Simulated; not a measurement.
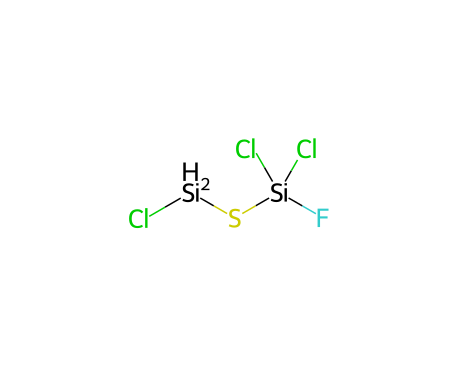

Figure made from data computed with an electronic-structure code.

2D structure.

### Write the SMILES.

F[Si](Cl)(Cl)S[SiH2]Cl

### What is the molecular formula?

Cl3FH2SSi2.

### An optimisation with PBE0-D4/def2-TZVP gave a structure of which point group?

C1. Other conformers may differ.

Timing: the PBE0-D4/def2-TZVP relaxation behind this (9 atoms in its input) needed 31 s (wall time) on one NVIDIA H100 GPU, with 2 threads of AMD EPYC 7R13. The host and GPU were shared with other jobs. The program was a development build.
